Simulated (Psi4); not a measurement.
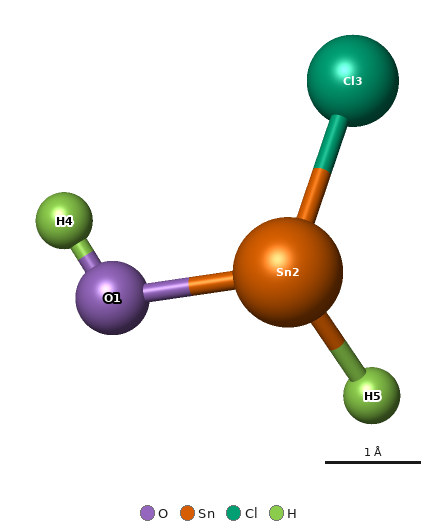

Figure 1. The structure (ball-and-stick view, seen on its broad side; atoms are numbered from 1 in the order of the input). Sticks mark near contacts.

Run report: SnH₂ClO, single-point calculation

System: SnH₂ClO, multiplicity 4, SMILES [OH][SnH][Cl].
Method: DSD-PBEP86/def2-SVPD, UKS, core potentials def2 (Psi4 1.11).

The geometry is that of the parent species in another charge or spin state. The geometry comes from this level: PBE0-D4/def2-TZVP.

## Input (input.in)
```
memory 1600 mb

molecule {
  0 4
  O     -2.42565245     0.13171391    -1.01534985
  Sn     1.28255712     0.22449946    -0.89894272
  Cl     2.38729101    -2.33891402     2.56171273
  H     -3.12428420    -1.49382850    -0.60131085
  H      1.97419688     3.33763428    -0.12434398
  units au
  symmetry c1
  no_reorient
  no_com
}

set basis def2-SVPD
set reference uks
set puream true
set e_convergence 1e-09
set d_convergence 1e-08
set scf_type pk
set dft_radial_points 99
set dft_spherical_points 590
set num_frozen_docc 10
set maxiter 200

result, w = energy('dsd-pbep86', return_wfn=True)
print_variables()
```

Launch command:
```bash
psi4 input.in input.out -n 1
```

## The program's output
```
Psi4 1.11 release

   => Loading Basis Set <=

    Name: DEF2-SVPD
    Role: ORBITAL
    Keyword: BASIS

    !!!  WARNING: ECP capability is in beta. Please check occupations closely.  !!!

         ---------------------------------------------------------
                                   SCF
                              UKS Reference
                        1 Threads,   1525 MiB Core
         ---------------------------------------------------------

  ==> Geometry <==

    Molecular point group: c1
    Full point group: C1

    Geometry (in Bohr), charge = 0, multiplicity = 4:

       Center              X                  Y                   Z               Mass
    ------------   -----------------  -----------------  -----------------  -----------------
         O           -2.425652450000     0.131713910000    -1.015349850000    15.994914619570
         SN           1.282557120000     0.224499460000    -0.898942720000   119.902201630000
         CL           2.387291010000    -2.338914020000     2.561712730000    34.968852682000
         H           -3.124284200000    -1.493828500000    -0.601310850000     1.007825032230
         H            1.974196880000     3.337634280000    -0.124343980000     1.007825032230

  Running in c1 symmetry.

  Rotational constants: A =      0.16851  B =      0.08276  C =      0.05829 [cm^-1]
  Rotational constants: A =   5051.88160  B =   2481.06332  C =   1747.37771 [MHz]
  Nuclear repulsion =  175.205929753138093

  Charge       = 0
  Multiplicity = 4
  Electrons    = 49
  Nalpha       = 26
  Nbeta        = 23

  ==> Algorithm <==

  SCF Algorithm Type is PK.
  DIIS enabled.
  MOM disabled.
  Fractional occupation disabled.
  Guess Type is SAD.
  Energy threshold   = 1.00e-09
  Density threshold  = 1.00e-08
  Integral threshold = 1.00e-12

  ==> Primary Basis <==

  Basis Set: DEF2-SVPD
    Blend: DEF2-SVPD
    Number of shells: 40
    Number of basis functions: 98
    Number of Cartesian functions: 105
    Spherical Harmonics?: true
    Max angular momentum: 2

  Core potential: DEF2-SVPD
    Number of shells: 4
    Number of ECP primitives: 18
    Number of ECP core electrons: 28
    Max angular momentum: 3

  ==> DFT Potential <==

   => LibXC <=

    Version 7.1.2

   => Composite Functional: DSD-PBEP86 <=

    DSD-PBEP86 SCS Double Hybrid XC Functional (not dispersion corrected)

    Deriv               =              1
    GGA                 =           TRUE
    Meta                =          FALSE

    Exchange Hybrid     =           TRUE
    MP2 Hybrid          =           TRUE

   => Exchange Functionals <=

    0.2800     XC_GGA_X_PBE

   => Exact (HF) Exchange <=

    0.7200               HF

   => Correlation Functionals <=

    0.4400     XC_GGA_C_P86

   => MP2 Correlation <=

    MP2 SCS Hybrid      =           TRUE
    MP2 OS Alpha        =       0.510000
    MP2 SS Alpha        =       0.360000

   => LibXC Density Thresholds  <==

    XC_GGA_C_P86:  1.00E-15
    XC_GGA_X_PBE:  1.00E-15

   => Molecular Quadrature <=

    Radial Scheme          =       TREUTLER
    Pruning Scheme         =           NONE
    Nuclear Scheme         =       TREUTLER

    Blocking Scheme        =         OCTREE
    BS radius alpha        =              1
    Pruning alpha          =              1
    Radial Points          =             99
    Spherical Points       =            590
    Total Points           =         280742
    Total Blocks           =           2122
    Max Points             =            256
    Max Functions          =             97
    Weights Tolerance      =       1.00E-15

  ==> Integral Setup <==

  Using in-core PK algorithm.
   Calculation information:
      Number of atoms:                   5
      Number of AO shells:              40
      Number of primitives:             73
      Number of atomic orbitals:       105
      Number of basis functions:        98

      Integral cutoff                 1.00e-12
      Number of threads:                 1

  Performing in-core PK
  Using 23537052 doubles for integral storage.
  We computed 320192 shell quartets total.
  Whereas there are 336610 unique shell quartets.

  ==> DiskJK: Disk-Based J/K Matrices <==

    J tasked:                  Yes
    K tasked:                  Yes
    wK tasked:                  No
    Memory [MiB]:              703
    Schwarz Cutoff:          1E-12

  Cached 50.0% of DFT collocation blocks in 0.320 [GiB].

  Minimum eigenvalue in the overlap matrix is 7.1937787536E-04.
  Reciprocal condition number of the overlap matrix is 1.1177980317E-04.
    Using symmetric orthogonalization.

  ==> Pre-Iterations <==

  SCF Guess: Superposition of Atomic Densities via on-the-fly atomic UHF (no occupation information).

   -------------------------
    Irrep   Nso     Nmo
   -------------------------
     A         98      98
   -------------------------
    Total      98      98
   -------------------------

  ==> Iterations <==

                        Total Energy        Delta E     RMS |[F,P]|

   @UKS iter SAD:  -747.97800402339885   -7.47978e+02   0.00000e+00
   @UKS iter   1:  -749.04075904701995   -1.06276e+00   7.75084e-03 ADIIS/DIIS
   @UKS iter   2:  -748.51203890343299    5.28720e-01   1.29210e-02 ADIIS/DIIS
   @UKS iter   3:  -749.30278638531161   -7.90747e-01   2.40381e-03 ADIIS/DIIS
   @UKS iter   4:  -749.33415735721644   -3.13710e-02   6.15062e-04 ADIIS/DIIS
   @UKS iter   5:  -749.33961687958913   -5.45952e-03   2.40682e-04 ADIIS/DIIS
   @UKS iter   6:  -749.34188544193285   -2.26856e-03   1.54560e-04 ADIIS/DIIS
   @UKS iter   7:  -749.34369871631259   -1.81327e-03   1.12537e-04 ADIIS/DIIS
   @UKS iter   8:  -749.34512724777619   -1.42853e-03   8.87807e-05 DIIS
   @UKS iter   9:  -749.34636495065979   -1.23770e-03   6.59425e-05 DIIS
   @UKS iter  10:  -749.34738870553838   -1.02375e-03   4.45862e-05 DIIS
   @UKS iter  11:  -749.34777249462888   -3.83789e-04   2.93868e-05 DIIS
   @UKS iter  12:  -749.34798190758215   -2.09413e-04   2.15200e-05 DIIS
   @UKS iter  13:  -749.34803324590098   -5.13383e-05   1.77477e-05 DIIS
   @UKS iter  14:  -749.34807724806456   -4.40022e-05   1.55798e-05 DIIS
   @UKS iter  15:  -749.34813109006529   -5.38420e-05   1.19503e-05 DIIS
   @UKS iter  16:  -749.34817306695959   -4.19769e-05   9.14837e-06 DIIS
   @UKS iter  17:  -749.34818477076658   -1.17038e-05   6.14920e-06 DIIS
   @UKS iter  18:  -749.34819078862074   -6.01785e-06   4.64243e-06 DIIS
   @UKS iter  19:  -749.34819321243697   -2.42382e-06   4.13889e-06 DIIS
   @UKS iter  20:  -749.34819509879105   -1.88635e-06   3.77655e-06 DIIS
   @UKS iter  21:  -749.34819692147028   -1.82268e-06   3.57415e-06 DIIS
   @UKS iter  22:  -749.34819876123868   -1.83977e-06   3.43646e-06 DIIS
   @UKS iter  23:  -749.34820400997660   -5.24874e-06   3.07681e-06 DIIS
   @UKS iter  24:  -749.34821419411367   -1.01841e-05   2.30653e-06 DIIS
   @UKS iter  25:  -749.34821805364538   -3.85953e-06   1.82059e-06 DIIS
   @UKS iter  26:  -749.34822126174402   -3.20810e-06   8.30116e-07 DIIS
   @UKS iter  27:  -749.34822174973169   -4.87988e-07   6.08515e-07 DIIS
   @UKS iter  28:  -749.34822176096156   -1.12299e-08   3.01562e-07 DIIS
   @UKS iter  29:  -749.34822177090030   -9.93873e-09   4.33114e-07 DIIS
   @UKS iter  30:  -749.34822177496414   -4.06385e-09   1.31731e-07 DIIS
   @UKS iter  31:  -749.34822177662477   -1.66062e-09   8.14690e-08 DIIS
   @UKS iter  32:  -749.34822177781871   -1.19394e-09   5.92491e-08 DIIS
   @UKS iter  33:  -749.34822177873366   -9.14952e-10   3.50888e-08 DIIS
   @UKS iter  34:  -749.34822177890476   -1.71099e-10   2.68927e-08 DIIS
   @UKS iter  35:  -749.34822177902572   -1.20963e-10   1.87102e-08 DIIS
   @UKS iter  36:  -749.34822177907608   -5.03633e-11   1.36863e-08 DIIS
   @UKS iter  37:  -749.34822177910814   -3.20597e-11   9.78014e-09 DIIS
  Energy and wave function converged.

  ==> Post-Iterations <==

   Electrons on quadrature grid:
      Nalpha   =   25.9999994528 ; deviation = -5.472e-07
      Nbeta    =   22.9999994077 ; deviation = -5.923e-07
      Ntotal   =   48.9999988605 ; deviation = -1.139e-06

   @Spin Contamination Metric:   1.506018236E-02
   @S^2 Expected:                3.750000000E+00
   @S^2 Observed:                3.765060182E+00
   @S   Expected:                1.500000000E+00
   @S   Observed:                1.500000000E+00

    Orbital Energies [Eh]
    ---------------------

    Alpha Occupied:

       1A   -103.772747     2A    -20.059094     3A    -10.308253
       4A     -7.893317     5A     -7.873936     6A     -7.869806
       7A     -5.612422     8A     -3.856033     9A     -3.854214
      10A     -3.850537    11A     -1.258871    12A     -1.240748
      13A     -1.232603    14A     -1.230446    15A     -1.228618
      16A     -1.159975    17A     -1.125444    18A     -0.667725
      19A     -0.600850    20A     -0.588548    21A     -0.535984
      22A     -0.504747    23A     -0.467028    24A     -0.444880
      25A     -0.320775    26A     -0.143440

    Alpha Virtual:

      27A      0.027848    28A      0.043563    29A      0.069532
      30A      0.088726    31A      0.091844    32A      0.105747
      33A      0.114247    34A      0.128477    35A      0.133391
      36A      0.151517    37A      0.161856    38A      0.186491
      39A      0.195029    40A      0.212498    41A      0.219548
      42A      0.234997    43A      0.252784    44A      0.275647
      45A      0.286015    46A      0.304325    47A      0.318101
      48A      0.319203    49A      0.348032    50A      0.372020
      51A      0.379580    52A      0.398901    53A      0.408656
      54A      0.446562    55A      0.473716    56A      0.493173
      57A      0.516391    58A      0.543415    59A      0.585282
      60A      0.600388    61A      0.626745    62A      0.675858
      63A      0.710960    64A      0.741544    65A      0.767744
      66A      0.775447    67A      0.791012    68A      0.855909
      69A      0.869339    70A      1.001806    71A      1.008297
      72A      1.015736    73A      1.063199    74A      1.093376
      75A      1.112620    76A      1.136166    77A      1.161867
      78A      1.208020    79A      1.376234    80A      1.499828
      81A      1.551661    82A      1.779351    83A      1.835960
      84A      1.853682    85A      1.915877    86A      1.953281
      87A      2.046003    88A      2.158649    89A      2.512507
      90A      3.081698    91A      3.106141    92A      3.269061
      93A      3.282293    94A      4.134868    95A     15.270907
      96A     16.029678    97A     16.124757    98A     52.604204

    Beta Occupied:

       1A   -103.760742     2A    -20.052175     3A    -10.295386
       4A     -7.863021     5A     -7.862168     6A     -7.853985
       7A     -5.604052     8A     -3.848842     9A     -3.847979
      10A     -3.844563    11A     -1.249600    12A     -1.229283
      13A     -1.223815    14A     -1.222558    15A     -1.220709
      16A     -1.140989    17A     -1.021807    18A     -0.619481
      19A     -0.562475    20A     -0.505193    21A     -0.449658
      22A     -0.424008    23A     -0.413911

    Beta Virtual:

      24A     -0.193193    25A     -0.048571    26A      0.044077
      27A      0.061060    28A      0.063185    29A      0.093190
      30A      0.104328    31A      0.111069    32A      0.119301
      33A      0.128162    34A      0.151045    35A      0.159361
      36A      0.171841    37A      0.179684    38A      0.207038
      39A      0.217750    40A      0.228225    41A      0.236561
      42A      0.252816    43A      0.262925    44A      0.293281
      45A      0.299136    46A      0.318951    47A      0.342913
      48A      0.347752    49A      0.360854    50A      0.386371
      51A      0.398849    52A      0.414909    53A      0.423433
      54A      0.463755    55A      0.491642    56A      0.509684
      57A      0.531605    58A      0.564332    59A      0.610649
      60A      0.628650    61A      0.647120    62A      0.690622
      63A      0.735516    64A      0.768892    65A      0.784421
      66A      0.791922    67A      0.814987    68A      0.870382
      69A      0.893048    70A      1.046520    71A      1.072351
      72A      1.077807    73A      1.104623    74A      1.128557
      75A      1.140626    76A      1.189408    77A      1.201928
      78A      1.219993    79A      1.392443    80A      1.521607
      81A      1.565805    82A      1.795822    83A      1.844614
      84A      1.885434    85A      1.936695    86A      1.959721
      87A      2.061827    88A      2.173967    89A      2.516188
      90A      3.097309    91A      3.122005    92A      3.280907
      93A      3.287756    94A      4.139676    95A     15.285378
      96A     16.040140    97A     16.131055    98A     52.607862

    Final Occupation by Irrep:
              A
    DOCC [    23 ]
    SOCC [     3 ]
    NA   [    26 ]
    NB   [    23 ]

  @UKS Final Energy:  -749.34822177910814

   => Energetics <=

    Nuclear Repulsion Energy =            175.2059297531380935
    One-Electron Energy =               -1464.0650014940074470
    Two-Electron Energy =                 555.4012712703352008
    DFT Exchange-Correlation Energy =     -15.8904213085740995
    Empirical Dispersion Energy =           0.0000000000000000
    VV10 Nonlocal Energy =                  0.0000000000000000
    Total Energy =                       -749.3482217791081439

  UHF NO Occupations:
  HONO-2 :   24  A 1.0000000
  HONO-1 :   25  A 1.0000000
  HONO-0 :   26  A 1.0000000
  LUNO+0 :   27  A 0.0031967
  LUNO+1 :   28  A 0.0019297
  LUNO+2 :   29  A 0.0013444
  LUNO+3 :   30  A 0.0004086

Computation Completed

Properties will be evaluated at   0.000000,   0.000000,   0.000000 [a0]

Properties computed using the SCF density matrix

 Multipole Moments:

 ------------------------------------------------------------------------------------
     Multipole            Electronic (a.u.)      Nuclear  (a.u.)        Total (a.u.)
 ------------------------------------------------------------------------------------

 L = 1.  Multiply by 2.5417464519 to convert [e a0] to [Debye]
 Dipole X            :        -47.6680531           48.2448969            0.5768438
 Dipole Y            :         30.6646828          -31.9250332           -1.2603504
 Dipole Z            :        -13.9996676           14.9239229            0.9242553
 Magnitude           :                                                    1.6659771

 ------------------------------------------------------------------------------------

	total time  =         40 seconds =       0.67 minutes

   => Loading Basis Set <=

    Name: (DEF2-SVPD AUX)
    Role: RIFIT
    Keyword: DF_BASIS_MP2

	 --------------------------------------------------------
	                          DF-MP2
	      2nd-Order Density-Fitted Moller-Plesset Theory
	              UMP2 Wavefunction,   1 Threads

	 --------------------------------------------------------

	 --------------------------------------------------------
	                 NBF =    98, NAUX =   318
	 --------------------------------------------------------
	   CLASS    FOCC     OCC    AOCC    AVIR     VIR    FVIR
	   ALPHA      10      26      16      72      72       0
	    BETA      10      23      13      75      75       0
	 --------------------------------------------------------

	-----------------------------------------------------------
	 ==================> DF-MP2 Energies <====================
	-----------------------------------------------------------
	 Reference Energy          =    -749.3482217791081439 [Eh]
	 Singles Energy            =      -0.0000000000000000 [Eh]
	 Same-Spin Energy          =      -0.1365639308870765 [Eh]
	 Opposite-Spin Energy      =      -0.3581606756559705 [Eh]
	 Correlation Energy        =      -0.4947246065430471 [Eh]
	 Total Energy              =    -749.8429463856512029 [Eh]
	-----------------------------------------------------------
	 ================> DF-SCS-MP2 Energies <==================
	-----------------------------------------------------------
	 SCS Same-Spin Scale       =       0.3600000000000000 [-]
	 SCS Opposite-Spin Scale   =       0.5100000000000000 [-]
	 SCS Same-Spin Energy      =      -0.0491630151193475 [Eh]
	 SCS Opposite-Spin Energy  =      -0.1826619445845450 [Eh]
	 SCS Correlation Energy    =      -0.4753141210828568 [Eh]
	 SCS Total Energy          =    -749.8235359001910183 [Eh]
	-----------------------------------------------------------

    DSD-PBEP86 Energy Summary
    -------------------------
    DFT Reference Energy                  =  -749.3482217791081439
    Scaled MP2 Correlation                =    -0.2318249597038925
    @Final double-hybrid DFT total energy =  -749.5800467388120296

	total time  =          0 seconds =       0.00 minutes

  Variable Map:
  ----------------------------------------------------------------------------
  "CURRENT ENERGY"                             =>    -749.580046738812
  "CURRENT REFERENCE ENERGY"                   =>    -749.348221779108
  "DD SOLVATION ENERGY"                        =>       0.000000000000
  "DFT FUNCTIONAL TOTAL ENERGY"                =>    -749.348221779108
  "DFT TOTAL ENERGY"                           =>    -749.580046738812
  "DFT VV10 ENERGY"                            =>       0.000000000000
  "DFT XC ENERGY"                              =>     -15.890421308574
  "DOUBLE-HYBRID CORRECTION ENERGY"            =>      -0.231824959704
  "DSD-PBEP86 DOUBLE-HYBRID CORRECTION ENERGY" =>      -0.231824959704
  "DSD-PBEP86 TOTAL ENERGY"                    =>    -749.580046738812
  "GRID ELECTRONS ALPHA"                       =>      25.999999452814
  "GRID ELECTRONS BETA"                        =>      22.999999407735
  "GRID ELECTRONS TOTAL"                       =>      48.999998860550
  "NUCLEAR REPULSION ENERGY"                   =>     175.205929753138
  "ONE-ELECTRON ENERGY"                        =>   -1464.065001494007
  "PCM POLARIZATION ENERGY"                    =>       0.000000000000
  "PE ENERGY"                                  =>       0.000000000000
  "SCF ITERATION ENERGY"                       =>    -749.348221779108
  "SCF ITERATIONS"                             =>      37.000000000000
  "SCF TOTAL ENERGY"                           =>    -749.348221779108
  "TWO-ELECTRON ENERGY"                        =>     555.401271270335
  "XC GRID RADIAL POINTS"                      =>      99.000000000000
  "XC GRID SPHERICAL POINTS"                   =>     590.000000000000
  "XC GRID TOTAL POINTS"                       =>  280742.000000000000

  Array Variable Map:
  ----------------------------------------------------------------------------
  "CURRENT DIPOLE"                             =>       0.576843826559 ... 0.924255317342 1 by 3
  "SCF DIPOLE"                                 =>       0.576843826559 ... 0.924255317342 1 by 3
  "SCF TOTAL ENERGIES"                         =>    -747.978004023399 ... -749.348221779108 1 by 38

    Psi4 run time: 0:00:40.35
```

## Key numbers

```csv
quantity,value
outcome,converged
total energy,−749.580047 hartree
SCF energy,−749.348222 hartree
basis functions,98
⟨S²⟩,3.765
hardware,"1 thread of Intel Xeon (Sapphire Rapids), 64 GiB of memory available, shared host"
wall time,41 s
peak memory,0.73 GiB
```
